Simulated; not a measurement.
## Run report: AlH$_{4}$O$_{2}$F, geometry relaxation

- system: AlH$_{4}$O$_{2}$F
- method: RKS revPBE-D4/6-31G*

The input holds or restrains some coordinates. It belongs to a series of runs on one base structure; here: pulled along the bonds that form and break, towards end B. Figures and captions count atoms from 1; the log counts them from 0 in places.

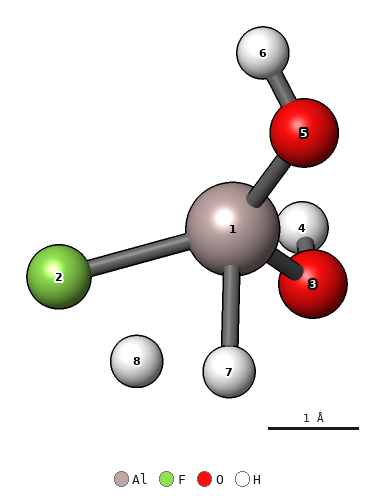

**Figure 1.** The input geometry (ball-and-stick view, seen at a tilt; atoms are numbered from 1 in the order of the input). Sticks mark near contacts. Bond lengths as drawn: Al–F 2.04 Å, Al–H 1.86 Å, Al–O 1.78 Å and H–O 1.01 Å.

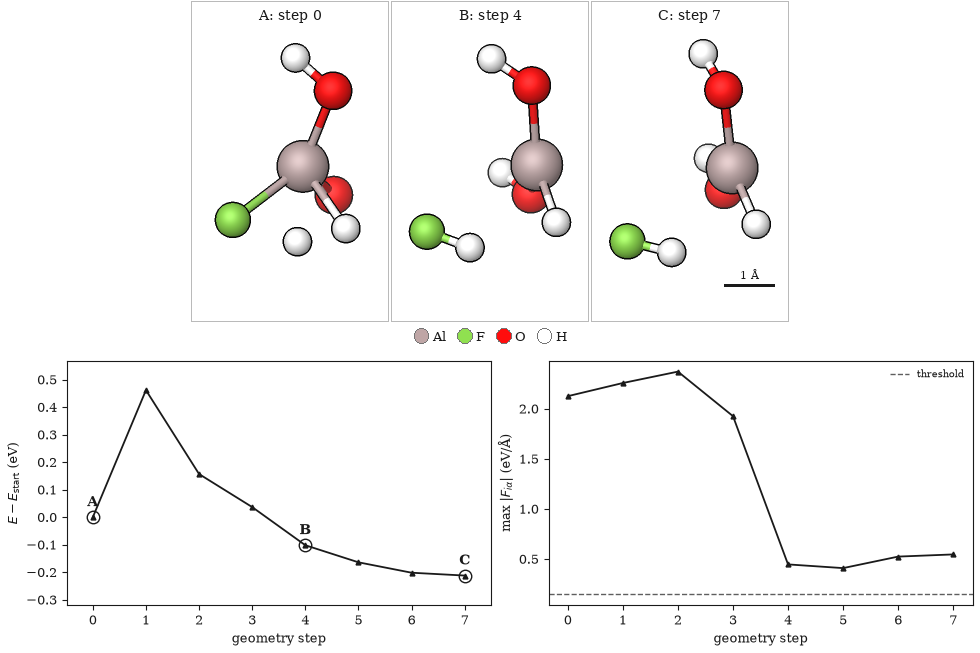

**Figure 2.** Frames of the restrained relaxation (ball-and-stick view, seen at an oblique angle) above the curves, on which the letters mark them (the first geometry is step 0 here and step 1 in the log).

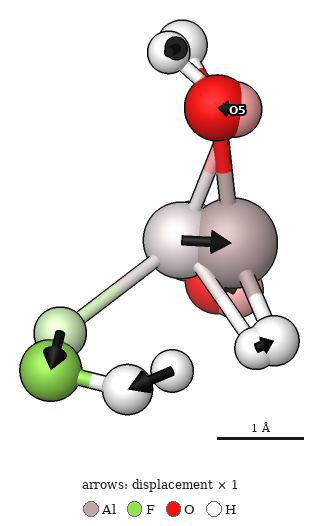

**Figure 3.** Start (faint) and end (solid) with the displacements as black arrows, at true length (ball-and-stick view, seen at an oblique angle). The two geometries are laid on each other by the best rigid fit. The largest moves after the best rigid fit, 0.59 Å, are those of Al1 and H8. By element the largest moves are Al 0.59 Å, H 0.59 Å, F 0.55 Å, O 0.23 Å. Among the contacts that change: Al1–F2 2.040 → 2.876 Å, F2–H8 1.415 → 0.941 Å, Al1–H7 1.860 → 1.573 Å, Al1–O3 1.780 → 1.727 Å. New bonds form: F2–H8 (1.41 → 0.94 Å). Bonds break: Al1–F2 (2.04 → 2.88 Å). Among the angles that change: O3–Al1–H7 96.8° → 116.1°, O5–Al1–H7 101.3° → 116.2°, Al1–O3–H4 109.5° → 121.5°. After 7 geometry steps the energy has fallen by 0.212 eV. The largest force component goes from 2.1 to 0.55 eV/Å. (Atoms are counted from 1 in the order of the input.)

These pictures come from the run below.

**Input**
```yaml
crystal:
  periodic: [false, false, false]
  atoms:
    - { symbol: Al, position_ang: [0.0, 0.0, 0.0] }
    - { symbol: F, position_ang: [0.0, 0.0, 2.04] }
    - { symbol: O, position_ang: [1.5415, 0.0, -0.89] }
    - { symbol: H, position_ang: [1.8414, -0.9519, -1.0449] }
    - { symbol: O, position_ang: [-1.5415, 0.0, -0.89] }
    - { symbol: H, position_ang: [-2.0512, -0.8467, -0.6815] }
    - { symbol: H, position_ang: [0.0834, 1.7631, 0.5865] }
    - { symbol: H, position_ang: [0.0624, 1.3199, 1.5347] }
basis:
  gaussian: { orbitals: "6-31G*" }
hamiltonian:
  xc: revpbe
  dispersion: d4
relax:
  f_tol: 0.15
  max_steps: 25
  restrain:
    - { distance: [0, 6], at: 1.56, k: 30.0 }
    - { distance: [7, 1], at: 0.92, k: 30.0 }
    - { distance: [0, 1], at: 2.89, k: 30.0 }
    - { distance: [7, 6], at: 1.86, k: 30.0 }
```

Launched with:
```bash
dft run input.yaml --threads 1 --pin off --max-ram 2048MiB --backend cpu --events-out ev --progress --plain --runs-dir out
```

**What the program printed**
```
The last accepted step is kept in [file] (removed where the run ends without a failure and the disk answers)
Engine: dft, aarch64-unknown-linux-gnu
Functional definition: revPBE
  parameter kappa = 1.245
  parameter beta = 0.06672455060314922
  exchange = pbe_x(kappa = kappa, mu = beta*pi^2/3)
  correlation = pbe_c(beta = beta)
790 factors; their error is unknown
mean field evaluation 1: about -13457.7799 eV, gradient 8.5e1 eV
mean field evaluation 2: about -13372.3778 eV, gradient 2.1e2 eV
mean field evaluation 4: about -13469.0080 eV, gradient 2.9e1 eV
mean field evaluation 8: about -13470.4299 eV, gradient 2.5e-1 eV
mean field evaluation 16: about -13470.3981 eV, gradient 7.4e-5 eV
mean field -13470.39813904 eV, -495.0280010458 hartree, gradient 7.4e-5 eV, S^2 0.000000; 0 other end points of the search recorded, 0 dependent functions left out
the calculation of the forces begins
reference -13470.39820110 eV, -495.0280033266 hartree; 21, 21 occupied and 51, 51 virtual orbitals, 790 factors
relax step   1: F+E_penalty+E_count = -13470.73325262 eV  Δ(F+E_penalty+E_count) = +0.000e0 eV  max|allowed force component| = 2.126e0 eV/Å  E_restraint = 25.77553217 eV  max|allowed force component, restraints' pulls added| = 2.527e1 eV/Å  Δτ_max = 0.0000 Å  (26 SCF iters, accepted)
  distance Al 0 - H 6 = 1.8600 Å
  distance H 7 - F 1 = 1.4147 Å
  distance Al 0 - F 1 = 2.0400 Å
  distance H 7 - H 6 = 1.0469 Å
these checks for a lower state are left out or cut short: starts, cluster_reference, orbital_swaps, neighbouring_geometries, increment
790 factors; their error is unknown
mean field -13469.96619390 eV, -495.0121273547 hartree, gradient 1.4e-5 eV, S^2 0.000000; 0 other end points of the search recorded, 0 dependent functions left out
the calculation of the forces begins
reference -13469.96625580 eV, -495.0121296295 hartree; 21, 21 occupied and 51, 51 virtual orbitals, 790 factors
relax step   2: F+E_penalty+E_count = -13470.27159220 eV  Δ(F+E_penalty+E_count) = +4.617e-1 eV  max|allowed force component| = 2.257e0 eV/Å  E_restraint = 11.56217061 eV  max|allowed force component, restraints' pulls added| = 1.674e1 eV/Å  Δτ_max = 0.1950 Å  (32 SCF iters, accepted)
  distance Al 0 - H 6 = 1.7710 Å
  distance H 7 - F 1 = 1.2239 Å
  distance Al 0 - F 1 = 2.2685 Å
  distance H 7 - H 6 = 1.3624 Å
these checks for a lower state are left out or cut short: starts, cluster_reference, orbital_swaps, neighbouring_geometries, increment
790 factors; their error is unknown
mean field evaluation 32: about -13470.2812 eV, gradient 2.1e-5 eV
mean field -13470.28120380 eV, -495.0237037550 hartree, gradient 2.1e-5 eV, S^2 0.000000; 0 other end points of the search recorded, 0 dependent functions left out
the calculation of the forces begins
reference -13470.28126469 eV, -495.0237059927 hartree; 21, 21 occupied and 51, 51 virtual orbitals, 790 factors
relax step   3: F+E_penalty+E_count = -13470.57639133 eV  Δ(F+E_penalty+E_count) = -3.048e-1 eV  max|allowed force component| = 2.371e0 eV/Å  E_restraint = 2.97953963 eV  max|allowed force component, restraints' pulls added| = 8.855e0 eV/Å  Δτ_max = 0.1949 Å  (31 SCF iters, accepted)
  distance Al 0 - H 6 = 1.6719 Å
  distance H 7 - F 1 = 1.0220 Å
  distance Al 0 - F 1 = 2.5298 Å
  distance H 7 - H 6 = 1.6456 Å
these checks for a lower state are left out or cut short: starts, cluster_reference, orbital_swaps, neighbouring_geometries, increment
790 factors; their error is unknown
mean field -13470.40981728 eV, -495.0284302132 hartree, gradient 2.1e-5 eV, S^2 0.000000; 0 other end points of the search recorded, 0 dependent functions left out
the calculation of the forces begins
reference -13470.40987695 eV, -495.0284324061 hartree; 21, 21 occupied and 51, 51 virtual orbitals, 790 factors
relax step   4: F+E_penalty+E_count = -13470.69644892 eV  Δ(F+E_penalty+E_count) = -1.201e-1 eV  max|allowed force component| = 1.926e0 eV/Å  E_restraint = 0.15187089 eV  max|allowed force component, restraints' pulls added| = 3.433e0 eV/Å  Δτ_max = 0.1944 Å  (34 SCF iters, accepted)
  distance Al 0 - H 6 = 1.5789 Å
  distance H 7 - F 1 = 0.9190 Å
  distance Al 0 - F 1 = 2.7932 Å
  distance H 7 - H 6 = 1.8401 Å
these checks for a lower state are left out or cut short: starts, cluster_reference, orbital_swaps, neighbouring_geometries, increment
790 factors; their error is unknown
mean field -13470.55201571 eV, -495.0336559091 hartree, gradient 7.4e-6 eV, S^2 0.000000; 0 other end points of the search recorded, 0 dependent functions left out
the calculation of the forces begins
reference -13470.55207460 eV, -495.0336580735 hartree; 21, 21 occupied and 51, 51 virtual orbitals, 790 factors
relax step   5: F+E_penalty+E_count = -13470.83502339 eV  Δ(F+E_penalty+E_count) = -1.386e-1 eV  max|allowed force component| = 4.464e-1 eV/Å  E_restraint = 0.02445489 eV  max|allowed force component, restraints' pulls added| = 5.827e-1 eV/Å  Δτ_max = 0.1949 Å  (28 SCF iters, accepted)
  distance Al 0 - H 6 = 1.5884 Å
  distance H 7 - F 1 = 0.9458 Å
  distance Al 0 - F 1 = 2.8808 Å
  distance H 7 - H 6 = 1.8687 Å
these checks for a lower state are left out or cut short: starts, cluster_reference, orbital_swaps, neighbouring_geometries, increment
790 factors; their error is unknown
mean field -13470.61170986 eV, -495.0358496286 hartree, gradient 2.1e-5 eV, S^2 0.000000; 0 other end points of the search recorded, 0 dependent functions left out
the calculation of the forces begins
reference -13470.61176856 eV, -495.0358517862 hartree; 21, 21 occupied and 51, 51 virtual orbitals, 790 factors
relax step   6: F+E_penalty+E_count = -13470.89709642 eV  Δ(F+E_penalty+E_count) = -6.207e-2 eV  max|allowed force component| = 4.094e-1 eV/Å  E_restraint = 0.01508306 eV  max|allowed force component, restraints' pulls added| = 2.761e-1 eV/Å  Δτ_max = 0.2000 Å  (27 SCF iters, accepted)
  distance Al 0 - H 6 = 1.5753 Å
  distance H 7 - F 1 = 0.9446 Å
  distance Al 0 - F 1 = 2.8791 Å
  distance H 7 - H 6 = 1.8669 Å
these checks for a lower state are left out or cut short: starts, cluster_reference, orbital_swaps, neighbouring_geometries, increment
790 factors; their error is unknown
mean field -13470.64896000 eV, -495.0372185460 hartree, gradient 8.8e-6 eV, S^2 0.000000; 0 other end points of the search recorded, 0 dependent functions left out
the calculation of the forces begins
reference -13470.64901847 eV, -495.0372206950 hartree; 21, 21 occupied and 51, 51 virtual orbitals, 790 factors
relax step   7: F+E_penalty+E_count = -13470.93490279 eV  Δ(F+E_penalty+E_count) = -3.781e-2 eV  max|allowed force component| = 5.243e-1 eV/Å  E_restraint = 0.01298228 eV  max|allowed force component, restraints' pulls added| = 2.461e-1 eV/Å  Δτ_max = 0.2000 Å  (32 SCF iters, accepted)
  distance Al 0 - H 6 = 1.5736 Å
  distance H 7 - F 1 = 0.9415 Å
  distance Al 0 - F 1 = 2.8766 Å
  distance H 7 - H 6 = 1.8661 Å
these checks for a lower state are left out or cut short: starts, cluster_reference, orbital_swaps, neighbouring_geometries, increment
790 factors; their error is unknown
mean field evaluation 64: about -13470.5149 eV, gradient 6.5e0 eV
mean field -13470.65868035 eV, -495.0375757625 hartree, gradient 2.2e-5 eV, S^2 0.000000; 0 other end points of the search recorded, 0 dependent functions left out
the calculation of the forces begins
reference -13470.65873870 eV, -495.0375779069 hartree; 21, 21 occupied and 51, 51 virtual orbitals, 790 factors
relax step   8: F+E_penalty+E_count = -13470.94522815 eV  Δ(F+E_penalty+E_count) = -1.033e-2 eV  max|allowed force component| = 5.460e-1 eV/Å  E_restraint = 0.01206463 eV  max|allowed force component, restraints' pulls added| = 2.565e-2 eV/Å  Δτ_max = 0.1424 Å  (27 SCF iters, accepted)
  distance Al 0 - H 6 = 1.5725 Å
  distance H 7 - F 1 = 0.9410 Å
  distance Al 0 - F 1 = 2.8763 Å
  distance H 7 - H 6 = 1.8645 Å
790 factors; their error is unknown
mean field -13470.65868035 eV, -495.0375757625 hartree, gradient 2.2e-5 eV, S^2 0.000000; 1 other end points of the search recorded, 0 dependent functions left out
the calculation of the forces begins
reference -13470.65873870 eV, -495.0375779069 hartree; 21, 21 occupied and 51, 51 virtual orbitals, 790 factors
Total energy: -13470.94528650 eV, -495.0481083443 hartree
Atom 0 at    -0.006211     0.462489    -0.368688 Å, force    -0.009419    -0.358416     0.226953 eV/Å
Atom 1 at     0.051786     0.295359     2.502192 Å, force    -0.017977    -0.546026    -0.122287 eV/Å
Atom 2 at     1.509171    -0.225419    -0.828730 Å, force     0.025649    -0.010595    -0.018332 eV/Å
Atom 3 at     1.561212    -1.089120    -1.273951 Å, force     0.000674     0.008298     0.007107 eV/Å
Atom 4 at    -1.584292    -0.126130    -0.750045 Å, force    -0.024527    -0.005075     0.002306 eV/Å
Atom 5 at    -1.721329    -1.026083    -1.093274 Å, force    -0.001213     0.004951    -0.013715 eV/Å
Atom 6 at     0.058898     1.848914     0.370517 Å, force     0.013101     0.369550     0.058042 eV/Å
Atom 7 at     0.066766     1.144390     2.096778 Å, force     0.013713     0.537313    -0.140073 eV/Å
Dipole moment:    -0.019881    -0.264020    -0.320122 e Å
```

**Trajectory as extended XYZ (Å, eV, eV/Å), 8 frames, from step=1 to step=8**
```
8
Properties=species:S:1:pos:R:3:forces:R:3 step=1 energy=-13470.73325
Al    0.0000    0.0000    0.0000    0.1090   1.3553   1.1430
F     0.0000    0.0000    2.0400   -0.0290  -0.3952  -2.1239
O     1.5415    0.0000   -0.8900   -0.4870  -1.7812   0.6773
H     1.8414   -0.9519   -1.0449   -0.1868   1.2884   0.0311
O    -1.5415    0.0000   -0.8900    0.2090  -1.6945   1.1272
H    -2.0512   -0.8467   -0.6815    0.3905   1.1755  -0.3739
H     0.0834    1.7631    0.5865   -0.0280  -0.1710   1.6448
H     0.0624    1.3199    1.5347    0.0223   0.2227  -2.1256
8
Properties=species:S:1:pos:R:3:forces:R:3 step=2 energy=-13470.27159
Al    0.0023    0.0785   -0.1069    0.0601   2.2570   0.9976
F     0.0029    0.0644    2.1615    0.0643   1.6086  -2.0960
O     1.5529   -0.0078   -0.8968   -0.0441  -1.5212   0.3562
H     1.8404   -0.9480   -1.0448    0.0524   0.7232  -0.1313
O    -1.5527   -0.0077   -0.8963   -0.1200  -1.4474   0.6916
H    -2.0491   -0.8427   -0.6813    0.1214   0.6921  -0.3457
H     0.0830    1.7604    0.4418   -0.0643  -0.5821   0.9302
H     0.0563    1.1873    1.6776   -0.0698  -1.7303  -0.4027
8
Properties=species:S:1:pos:R:3:forces:R:3 step=3 energy=-13470.57639
Al    0.0043    0.1756   -0.2455   -0.0760   2.3706   0.8010
F     0.0069    0.1458    2.2841    0.0403   1.1336  -1.3331
O     1.5658   -0.0239   -0.9016    0.4871  -1.0577   0.0151
H     1.8432   -0.9486   -1.0479    0.2755   0.0258  -0.2597
O    -1.5655   -0.0224   -0.9001   -0.4515  -0.9888   0.1631
H    -2.0501   -0.8427   -0.6831   -0.1630   0.0815  -0.2271
H     0.0812    1.7444    0.3272   -0.0713  -0.3939   0.3455
H     0.0503    1.0562    1.8216   -0.0411  -1.1712   0.4952
8
Properties=species:S:1:pos:R:3:forces:R:3 step=4 energy=-13470.69645
Al    0.0029    0.3051   -0.3905   -0.0555   0.9655   0.2653
F     0.0091    0.1900    2.4003   -0.1112  -1.8867   0.5158
O     1.5959   -0.0537   -0.9135    0.0512  -0.3636   0.0981
H     1.8532   -0.9736   -1.0594    0.2473  -0.3822  -0.2590
O    -1.5920   -0.0491   -0.9194   -0.0019  -0.3149   0.0082
H    -2.0578   -0.8624   -0.6829   -0.2061  -0.3039  -0.0718
H     0.0761    1.7375    0.2694   -0.0365   0.3598   0.3306
H     0.0486    0.9906    1.9508    0.1128   1.9261  -0.8872
8
Properties=species:S:1:pos:R:3:forces:R:3 step=5 energy=-13470.83502
Al    0.0033    0.4660   -0.5004    0.0427  -0.3769   0.4098
F    -0.0107    0.1454    2.3625   -0.0362  -0.3453  -0.2155
O     1.6038   -0.1021   -0.9074   -0.4464  -0.0762   0.1271
H     1.7829   -1.0494   -1.0592   -0.0773   0.1109  -0.1218
O    -1.5860   -0.0891   -0.9479    0.3079  -0.0544   0.0889
H    -1.9854   -0.9288   -0.6539    0.1626   0.0917  -0.1059
H     0.0564    1.8165    0.3341    0.0167   0.3183  -0.1037
H     0.0717    1.0259    2.0272    0.0299   0.3320  -0.0789
8
Properties=species:S:1:pos:R:3:forces:R:3 step=6 energy=-13470.89710
Al   -0.0010    0.4856   -0.4451    0.0474  -0.3802   0.2943
F     0.0031    0.1994    2.4197   -0.0423  -0.3886  -0.2078
O     1.5582   -0.1465   -0.8552   -0.0890  -0.2280   0.0122
H     1.6548   -1.0709   -1.1585   -0.0287   0.2074  -0.0247
O    -1.5622   -0.0839   -0.9208   -0.0869  -0.2761   0.1107
H    -1.8610   -1.0064   -0.7899    0.1489   0.2647  -0.1203
H     0.0590    1.8421    0.3537    0.0174   0.4094   0.0088
H     0.0851    1.0652    2.0510    0.0331   0.3912  -0.0733
8
Properties=species:S:1:pos:R:3:forces:R:3 step=7 energy=-13470.93490
Al    0.0051    0.4702   -0.3979   -0.0215  -0.2924   0.2954
F     0.0251    0.2636    2.4712   -0.0282  -0.5243  -0.1339
O     1.5358   -0.2099   -0.8235   -0.0449  -0.0661  -0.0235
H     1.5761   -1.0724   -1.2735    0.0365   0.0069  -0.0183
O    -1.5745   -0.0914   -0.8220   -0.0201  -0.2461   0.0202
H    -1.7558   -1.0428   -0.9561    0.0474   0.2232  -0.0321
H     0.0769    1.8432    0.3675    0.0065   0.3924   0.0260
H     0.0473    1.1239    2.0892    0.0242   0.5064  -0.1339
8
Properties=species:S:1:pos:R:3:forces:R:3 step=8 energy=-13470.94523
Al   -0.0062    0.4625   -0.3687   -0.0094  -0.3584   0.2270
F     0.0518    0.2954    2.5022   -0.0180  -0.5460  -0.1223
O     1.5092   -0.2254   -0.8287    0.0256  -0.0106  -0.0183
H     1.5612   -1.0891   -1.2740    0.0007   0.0083   0.0071
O    -1.5843   -0.1261   -0.7500   -0.0245  -0.0051   0.0023
H    -1.7213   -1.0261   -1.0933   -0.0012   0.0050  -0.0137
H     0.0589    1.8489    0.3705    0.0131   0.3695   0.0580
H     0.0668    1.1444    2.0968    0.0137   0.5373  -0.1401
```

**Summary**

```tsv
quantity	value
outcome	converged under the restraints of the input
total energy	−13470.9453 eV
mean-field energy	−13470.6587 eV
largest force (length of the vector) at the end, held atoms and coordinates included	0.560 eV/Å
hardware	1 thread of Arm Neoverse V1, 24 GiB of memory available, shared host
wall time	21 s
peak memory	0.14 GiB
```
